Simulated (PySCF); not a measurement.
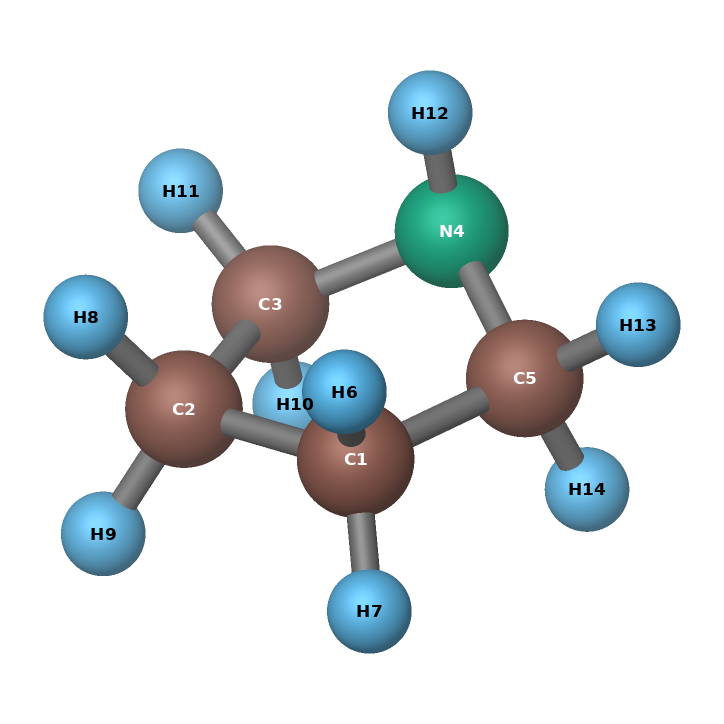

Computed geometry: PBE0-D3(BJ)/def2-SVP optimisation. No frequency run is at hand to confirm it as a minimum. Level of theory: B3LYP/def2-TZVP indirect spin-spin coupling, non-relativistic, gas phase (PySCF 2.14.0). Isotopes: 13C, 1H, 15N.

Give the spin–spin coupling constants of these pairs, with the number of bonds between them: N4/H12, C1/N4, N4/H14, N4/H7.

| pair | bonds apart | J (Hz) |
| --- | --- | --- |
| N4, H12 | 1 | −60.4 |
| C1, N4 | 2 | 1.0 |
| N4, H14 | 2 | −4.6 |
| N4, H7 | 3 | −1.0 |

Run time: the B3LYP/def2-TZVP indirect spin-spin coupling run behind this (14 atoms in its input) took 51 s of wall time on one thread (processor not recorded).
